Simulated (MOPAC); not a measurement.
# C5H8O (propargylethyl ether): PM6-D3H4, part 2 of 2

MOPAC 23.2.5. The steps go on from the part before.

### Step 3. The doublet cation: a geometry optimisation at PM6-D3H4

calc.mop

```
PM6-D3H4 DISP UHF CHARGE=1 CYCLES=300 DOUBLET GNORM=0.05 AUX(PRECISION=6) T=10M THREADS=1
C5H8O

C     -2.346071 1    -1.606228 1     0.952064 1
C     -1.859455 1    -0.627637 1     0.445782 1
C     -1.276721 1     0.552035 1    -0.159292 1
O     -0.114152 1     1.021833 1     0.547866 1
C      1.020070 1     0.129052 1     0.600450 1
C      1.715512 1     0.013107 1    -0.750910 1
H     -2.767027 1    -2.443908 1     1.385544 1
H     -1.955717 1     1.438196 1    -0.046310 1
H     -1.009625 1     0.362789 1    -1.226693 1
H      0.690008 1    -0.860047 1     0.983585 1
H      1.651191 1     0.675902 1     1.341552 1
H      1.756710 1     1.018121 1    -1.232114 1
H      1.169025 1    -0.684948 1    -1.421527 1
H      2.752974 1    -0.363833 1    -0.611344 1
```

The run is started by

```
mopac calc.mop
```

calc.out:

```text
MOPAC v23.2.5
PM6-D3H4 CALCULATION RESULTS

 *  PM6-D3H4   - CORRECT DISPERSION AND HYDROGEN BOND TERMS USING THE D3H4 METHOD
 *  DOUBLET    - SPIN STATE DEFINED AS A DOUBLET
 *  UHF        - UNRESTRICTED HARTREE-FOCK CALCULATION
 *
 *
 *
 *                 CHARGE ON SYSTEM = +1
 *
 *
 *
 *  THREADS=1  - MULTI-THREADING NOT USED
 *  CYCLES=    - DO A MAXIMUM OF 300 STEPS
 *  GNORM      - EXIT WHEN GRADIENT NORM DROPS BELOW 0.050
 *  AUX        - OUTPUT AUXILIARY INFORMATION
 *  DISP       - PRINT DISPERSION AND HYDROGEN BOND ENERGIES
PM6-D3H4 DISP UHF CHARGE=1 CYCLES=300 DOUBLET GNORM=0.05 AUX(PRECISION=6) T=10M THREADS=1
 C5H8O

   ATOM   CHEMICAL          X               Y               Z
  NUMBER   SYMBOL      (ANGSTROMS)     (ANGSTROMS)     (ANGSTROMS)

     1       C         -2.34607100  *  -1.60622800  *   0.95206400  *
     2       C         -1.85945500  *  -0.62763700  *   0.44578200  *
     3       C         -1.27672100  *   0.55203500  *  -0.15929200  *
     4       O         -0.11415200  *   1.02183300  *   0.54786600  *
     5       C          1.02007000  *   0.12905200  *   0.60045000  *
     6       C          1.71551200  *   0.01310700  *  -0.75091000  *
     7       H         -2.76702700  *  -2.44390800  *   1.38554400  *
     8       H         -1.95571700  *   1.43819600  *  -0.04631000  *
     9       H         -1.00962500  *   0.36278900  *  -1.22669300  *
    10       H          0.69000800  *  -0.86004700  *   0.98358500  *
    11       H          1.65119100  *   0.67590200  *   1.34155200  *
    12       H          1.75671000  *   1.01812100  *  -1.23211400  *
    13       H          1.16902500  *  -0.68494800  *  -1.42152700  *
    14       H          2.75297400  *  -0.36383300  *  -0.61134400  *

          CARTESIAN COORDINATES

    NO.       ATOM           X           Y           Z

     1         C         -2.3461     -1.6062      0.9521
     2         C         -1.8595     -0.6276      0.4458
     3         C         -1.2767      0.5520     -0.1593
     4         O         -0.1142      1.0218      0.5479
     5         C          1.0201      0.1291      0.6005
     6         C          1.7155      0.0131     -0.7509
     7         H         -2.7670     -2.4439      1.3855
     8         H         -1.9557      1.4382     -0.0463
     9         H         -1.0096      0.3628     -1.2267
    10         H          0.6900     -0.8600      0.9836
    11         H          1.6512      0.6759      1.3416
    12         H          1.7567      1.0181     -1.2321
    13         H          1.1690     -0.6849     -1.4215
    14         H          2.7530     -0.3638     -0.6113

           Empirical Formula: C5 H8 O  =    14 atoms

      MOLECULAR POINT GROUP   :   C1

 DOUBLET STATE CALCULATION

          UHF CALCULATION, NO. OF ALPHA ELECTRONS =   17
                           NO. OF BETA  ELECTRONS =   16

          Geometry optimization using EF

          DIAGONAL MATRIX USED AS START HESSIAN

 CYCLE:     1 TIME:   0.047 TIME LEFT: 10.00M  GRAD.:    53.373 HEAT:  226.6782
 CYCLE:     2 TIME:   0.012 TIME LEFT: 10.00M  GRAD.:    63.306 HEAT:  226.3306
 CYCLE:     3 TIME:   0.004 TIME LEFT: 10.00M  GRAD.:    82.305 HEAT:  225.5753
 CYCLE:     4 TIME:   0.008 TIME LEFT: 10.00M  GRAD.:    28.504 HEAT:  225.1640
 CYCLE:     5 TIME:   0.004 TIME LEFT: 10.00M  GRAD.:    29.349 HEAT:  224.7868
 CYCLE:     6 TIME:   0.004 TIME LEFT: 10.00M  GRAD.:    29.157 HEAT:  224.3176
 CYCLE:     7 TIME:   0.012 TIME LEFT: 10.00M  GRAD.:    39.795 HEAT:  224.1403
 CYCLE:     8 TIME:   0.004 TIME LEFT: 10.00M  GRAD.:    23.198 HEAT:  223.7787
 CYCLE:     9 TIME:   0.004 TIME LEFT: 10.00M  GRAD.:    11.289 HEAT:  223.5106
 CYCLE:    10 TIME:   0.008 TIME LEFT: 10.00M  GRAD.:    19.696 HEAT:  223.3580
[... 120 lines of further cycles ...]
 CYCLE:   131 TIME:   0.004 TIME LEFT:  9.99M  GRAD.:     1.262 HEAT:  219.7125
 CYCLE:   132 TIME:   0.012 TIME LEFT:  9.99M  GRAD.:     3.703 HEAT:  219.7206
 CYCLE:   133 TIME:   0.004 TIME LEFT:  9.99M  GRAD.:     0.552 HEAT:  219.7124
 CYCLE:   134 TIME:   0.008 TIME LEFT:  9.99M  GRAD.:     2.583 HEAT:  219.7143
 CYCLE:   135 TIME:   0.008 TIME LEFT:  9.99M  GRAD.:     1.596 HEAT:  219.7126
 CYCLE:   136 TIME:   0.012 TIME LEFT:  9.99M  GRAD.:     3.350 HEAT:  219.7181
 CYCLE:   137 TIME:   0.008 TIME LEFT:  9.99M  GRAD.:     0.328 HEAT:  219.7117
 CYCLE:   138 TIME:   0.008 TIME LEFT:  9.99M  GRAD.:     1.604 HEAT:  219.7124
 CYCLE:   139 TIME:   0.004 TIME LEFT:  9.99M  GRAD.:     0.554 HEAT:  219.7117
 CYCLE:   140 TIME:   0.004 TIME LEFT:  9.99M  GRAD.:     0.108 HEAT:  219.7116

 HEAT OF FORMATION IS ESSENTIALLY STATIONARY

 -------------------------------------------------------------------------------
 PM6-D3H4 DISP UHF CHARGE=1 CYCLES=300 DOUBLET GNORM=0.05 AUX(PRECISION=6) T=10M THREADS=1
 C5H8O

     GEOMETRY OPTIMISED USING EIGENVECTOR FOLLOWING (EF).
     SCF FIELD WAS ACHIEVED

                              PM6-D3H4 CALCULATION

          FINAL HEAT OF FORMATION =        219.71157 KCAL/MOL =     919.27321 KJ/MOL

          TOTAL ENERGY            =     -23108.78059 KCAL/MOL = ELECTRONIC ENERGY + CORE-CORE REPULSION
          ENERGY OF ATOMS         =      23310.08178 KCAL/MOL
                              SUM =        201.30118 KCAL/MOL
          DISPERSION ENERGY       =         -1.26431 KCAL/MOL
          H - H CORRECTION ENERGY =          7.67469 KCAL/MOL
                              SUM =        207.71157 KCAL/MOL = FINAL HEAT OF FORMATION

     *    WARNING - An energy term is incorrect or missing!

     *    FINAL HEAT OF FORMATION     =    219.71157 KCAL/MOL
     *    SUM OF CONTRIBUTIONS TO HoF =    207.71157 KCAL/MOL
     *                     DIFFERENCE =     12.00000 KCAL/MOL

          TOTAL ENERGY            =      -1002.09157 EV
          ELECTRONIC ENERGY       =      -3868.56992 EV
          CORE-CORE REPULSION     =       2866.47835 EV
          COSMO AREA              =        138.02 SQUARE ANGSTROMS
          COSMO VOLUME            =        123.81 CUBIC ANGSTROMS

          GRADIENT NORM           =          0.10779          =       0.02881 PER ATOM
          IONIZATION POTENTIAL    =         15.854700 EV
          ALPHA SOMO LUMO (EV)    =        -15.855 -5.418
          BETA  SOMO LUMO (EV)    =        -15.928 -8.142
          NO. OF ALPHA ELECTRONS  =         17
          NO. OF BETA  ELECTRONS  =         16
          MOLECULAR WEIGHT        =         84.1176         POINT GROUP:  C1

          MOLECULAR DIMENSIONS (Angstroms)

            Atom       Atom       Distance
            H    12    H     7     6.60174
            H    14    H     8     4.42612
            H    11    H     9     2.74767

          SCF CALCULATIONS        =        157

          WALL-CLOCK TIME         =      0.879 SECONDS
          COMPUTATION TIME        =      0.720 SECONDS

   ATOM   CHEMICAL          X               Y               Z
  NUMBER   SYMBOL      (ANGSTROMS)     (ANGSTROMS)     (ANGSTROMS)

     1       C         -2.33134777  *  -1.53808921  *   1.22875759  *
     2       C         -1.90840520  *  -0.55782914  *   0.66372399  *
     3       C         -1.50631317  *   0.63043576  *  -0.00718449  *
     4       O         -0.10402815  *   0.84924420  *  -0.21373763  *
     5       C          0.84335251  *  -0.16233849  *   0.21728657  *
     6       C          2.11991860  *   0.18441152  *  -0.50517274  *
     7       H         -2.68820942  *  -2.39118839  *   1.71935509  *
     8       H         -1.80545039  *   1.58679932  *   0.54551898  *
     9       H         -1.89873018  *   0.69754613  *  -1.08262577  *
    10       H          0.44816094  *  -1.18854310  *  -0.00571243  *
    11       H          0.90973088  *  -0.00321365  *   1.33837832  *
    12       H          2.38440090  *   1.26718623  *  -0.39437259  *
    13       H          2.05434601  *  -0.05373031  *  -1.59720121  *
    14       H          2.96767841  *  -0.41725498  *  -0.07445509  *

                             CARTESIAN COORDINATES

   1    C       -2.331347767    -1.538089215     1.228757589
   2    C       -1.908405204    -0.557829138     0.663723991
   3    C       -1.506313169     0.630435761    -0.007184490
   4    O       -0.104028150     0.849244201    -0.213737629
   5    C        0.843352508    -0.162338487     0.217286573
   6    C        2.119918600     0.184411517    -0.505172735
   7    H       -2.688209423    -2.391188386     1.719355092
   8    H       -1.805450392     1.586799322     0.545518976
   9    H       -1.898730180     0.697546135    -1.082625769
  10    H        0.448160941    -1.188543100    -0.005712433
  11    H        0.909730876    -0.003213648     1.338378322
  12    H        2.384400898     1.267186225    -0.394372594
  13    H        2.054346010    -0.053730310    -1.597201210
  14    H        2.967678412    -0.417254976    -0.074455089

           Empirical Formula: C5 H8 O  =    14 atoms

      MOLECULAR POINT GROUP   :   C1

          ALPHA EIGENVALUES
 -39.64242 -33.05319 -32.10299 -30.26132 -27.29101 -24.48621 -24.03377 -22.61746
 -21.68855 -20.38755 -19.58970 -18.86263 -18.33981 -17.82875 -17.12737 -16.26439
 -15.85470  -5.41763  -3.41030  -3.30680  -2.59374  -1.29977  -1.13067  -0.79881
  -0.58523  -0.49141  -0.13494   1.06256   1.08578   1.14495   1.99273   2.10913

           BETA EIGENVALUES
 -36.36997 -32.77683 -31.81288 -29.84028 -26.95831 -24.14037 -22.32007 -22.03774
 -21.17996 -19.95235 -19.18671 -18.34131 -17.60394 -17.25873 -16.19796 -15.92816
  -8.14157  -4.66938  -3.23901  -3.19668  -2.26916  -1.28357  -1.03661  -0.66381
  -0.46095  -0.33904  -0.05808   1.06285   1.08135   1.14995   1.99310   2.11060

              NET ATOMIC CHARGES AND DIPOLE CONTRIBUTIONS

  ATOM NO.   TYPE          CHARGE      No. of ELECS.   s-Pop       p-Pop
    1          C           0.067800        3.9322     1.17112     2.76108
    2          C          -0.300039        4.3000     1.09520     3.20484
    3          C          -0.054394        4.0544     1.11223     2.94217
    4          O           0.125079        5.8749     1.88671     3.98821
    5          C          -0.092407        4.0924     1.14209     2.95032
    6          C          -0.503261        4.5033     1.09801     3.40525
    7          H           0.223183        0.7768     0.77682
    8          H           0.246778        0.7532     0.75322
    9          H           0.249967        0.7500     0.75003
   10          H           0.203896        0.7961     0.79610
   11          H           0.218879        0.7811     0.78112
   12          H           0.199725        0.8003     0.80027
   13          H           0.198891        0.8011     0.80111
   14          H           0.215903        0.7841     0.78410
 DIPOLE           X         Y         Z       TOTAL
 POINT-CHG.     0.112     0.237     0.126     0.291
 HYBRID        -0.097     0.149    -0.022     0.179
 SUM            0.015     0.386     0.104     0.400

          ATOMIC ORBITAL ELECTRON POPULATIONS

     Atom    s        px        py        pz
    1  C   1.17112   0.85860   0.97760   0.92487
    2  C   1.09520   1.11932   1.01433   1.07119
    3  C   1.11223   0.77248   1.05826   1.11142
    4  O   1.88671   1.26429   1.42245   1.30147
    5  C   1.14209   0.89474   0.97834   1.07724
    6  C   1.09801   1.03084   1.20965   1.16477
    7  H   0.77682
    8  H   0.75322
    9  H   0.75003
   10  H   0.79610
   11  H   0.78112
   12  H   0.80027
   13  H   0.80111
   14  H   0.78410

                    (SZ)    =    0.500000
                    (S**2)  =    0.771566

          ATOMIC ORBITAL SPIN POPULATIONS

    Atom   Total    s     px     py     pz
         Atomic
    1  C  0.0099  0.000 -0.016  0.005  0.021
    2  C -0.0024 -0.000  0.008 -0.002 -0.008
    3  C -0.0513 -0.011 -0.075  0.002  0.032
    4  O  0.8964  0.018  0.078  0.195  0.606
    5  C -0.0677 -0.009 -0.037 -0.030  0.008
    6  C  0.0089  0.001  0.004 -0.000  0.004
    7  H -0.0003 -0.000
    8  H  0.0537  0.054
    9  H  0.0613  0.061
   10  H  0.0304  0.030
   11  H  0.0646  0.065
   12  H -0.0004 -0.000
   13  H  0.0009  0.001
   14  H -0.0042 -0.004

 *                    *
 * JOB ENDED NORMALLY *
 *                    *

 TOTAL JOB TIME:             0.88 SECONDS

 == MOPAC DONE ==
```

It took 0.91 s on 1 thread of Intel Xeon Platinum 8259CL at 2.50GHz (Skylake/Cascade Lake), shared host.

Step by step:

| step | energy from the first frame kept (eV) | largest force (eV/Å) |
| --- | --- | --- |
| 0 | 0.0000 | 1.5018 |
| 6 | -0.1101 | 1.0450 |
| 12 | -0.1696 | 0.4732 |
| 18 | -0.2211 | 0.3660 |
| 24 | -0.2801 | 0.0917 |
| 30 | -0.2836 | 0.0573 |
| 36 | -0.2844 | 0.0265 |
| 42 | -0.2849 | 0.0206 |
| 48 | -0.2863 | 0.0241 |
| 54 | -0.2873 | 0.0330 |
| 60 | -0.2898 | 0.0943 |
| 66 | -0.2909 | 0.0151 |
| 72 | -0.2921 | 0.0647 |
| 78 | -0.2969 | 0.0458 |
| 84 | -0.3012 | 0.0530 |
| 90 | -0.3018 | 0.0095 |
| 96 | -0.3018 | 0.0079 |
| 102 | -0.3019 | 0.0113 |
| 108 | -0.3019 | 0.0063 |
| 114 | -0.3021 | 0.0014 |
| 120 | -0.3021 | 0.0035 |
| 126 | -0.3021 | 0.0252 |
| 132 | -0.3021 | 0.0133 |
| 138 | -0.3021 | 0.0139 |
| 139 | -0.3021 | 0.0026 |

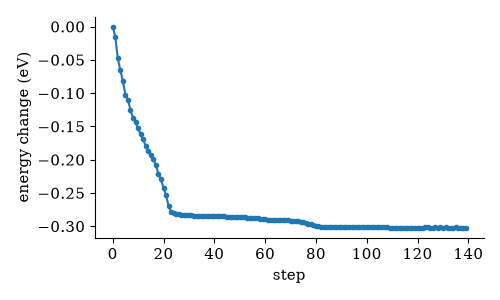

Energy along the run.

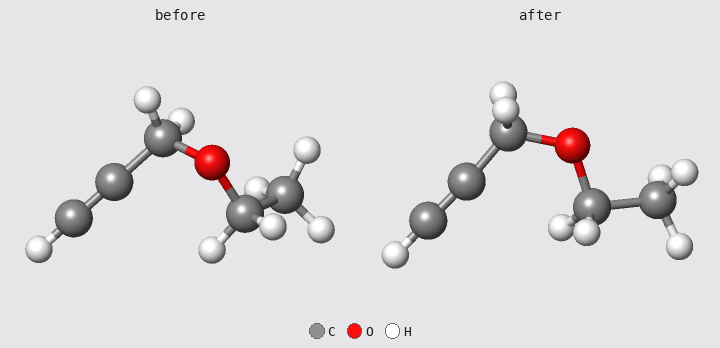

Before and after, at one scale.

After the run. Bond lengths: C1–C2 1.208 Å, C2–C3 1.423 Å, C3–O4 1.434 Å, O4–C5 1.451 Å, C5–C6 1.507 Å, C1–H7 1.047 Å, C3–H8 1.144 Å, C3–H9 1.147 Å, C5–H10 1.122 Å, C5–H11 1.134 Å, C6–H12 1.120 Å, C6–H13 1.120 Å, C6–H14 1.125 Å. Some angles: C1–C2–C3 175.9°, C2–C3–O4 118.1°, C3–O4–C5 119.3°, O4–C5–C6 104.5°, C2–C1–H7 179.4°, C2–C3–H8 113.4°, C2–C3–H9 113.2°, O4–C3–H8 101.4°, O4–C3–H9 101.0°, O4–C5–H10 110.4°.

### Step 4. Summary of results

This closing draws on all 2 parts.

Level: PM6-D3H4.

```
                                                               quantity           value
                               run 1, PM6-D3H4: total energy at the end    -37.15927 Eh
                                         run 1, PM6-D3H4: dipole moment          1.61 D
                                           run 1, PM6-D3H4: HOMO energy       -10.09 eV
                                           run 1, PM6-D3H4: LUMO energy         1.17 eV
                                         run 1, PM6-D3H4: HOMO–LUMO gap        11.26 eV
                                     run 1, PM6-D3H4: dispersion energy    -5.93 kJ/mol
                                     run 1, PM6-D3H4: heat of formation   10.8 kcal/mol
                                doublet cation: total energy at the end    -36.82619 Eh
                             doublet cation: HOMO energy (over α and β)       -15.86 eV
                             doublet cation: LUMO energy (over α and β)        -8.14 eV
                                      doublet cation: dispersion energy    -5.29 kJ/mol
                                      doublet cation: heat of formation  219.7 kcal/mol
                                                   doublet cation: ⟨S²⟩           0.772
adiabatic ionisation energy (to the doublet cation, no zero-point term)        9.060 eV
```

What this shows: The adiabatic ionisation energy (to the doublet cation, no zero-point term) is 9.06 eV (874 kJ/mol). The optimisation (run 1, PM6-D3H4) took 145 steps and changed the energy by -0.376 eV. The optimisation (doublet cation) took 139 steps and changed the energy by -0.302 eV.
